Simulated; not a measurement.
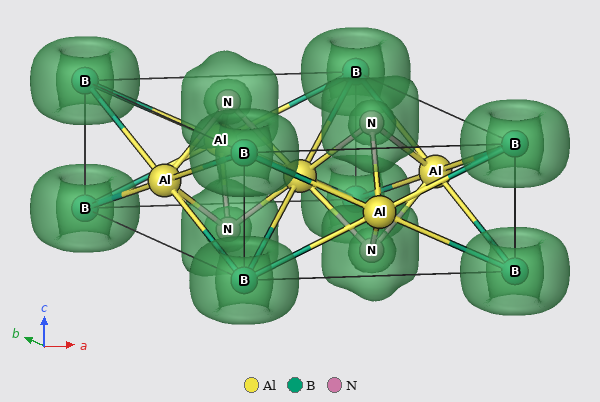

Figure 1: Al3BN2. Isosurface of the electron localisation function at 0.7 (green), seen at an oblique angle. Only the valence region is drawn (cores and ρ < 0.01 e/Å³ removed). Sticks mark near contacts.

Space group P6/mmm; a structure generated by program, which may or may not match a known phase.

Theory: DFT PBE, scalar-relativistic, plane waves, PAW.

In a PAW calculation such maps are meaningful between the atoms, not at the nuclei.

> Where are the electrons localised?

The surface consists of two regions on N in which the atom's valence shell and bonds are merged and one region wrapped around B (its valence shell), counted in one cell of 6 atoms. Regions shared between cells count once.

Values along some short contacts:
Al–N (2.01 Å): the ELF peaks at about 0.85 in the valence shell of N, 0.7 Å from its nucleus, and is about 0.80 at the midpoint. Al–B (2.96 Å): the ELF peaks at about 0.80 in the valence shell of B, 0.8 Å from its nucleus, and is about 0.45 at the midpoint.

Timing: the PBE cell relaxation behind this (6 atoms in its input) needed 96 s of wall time on one thread of Intel Xeon at 2.7 GHz, with a peak memory of 0.47 GiB. The host was shared, so the time is rough. The program was a development build.
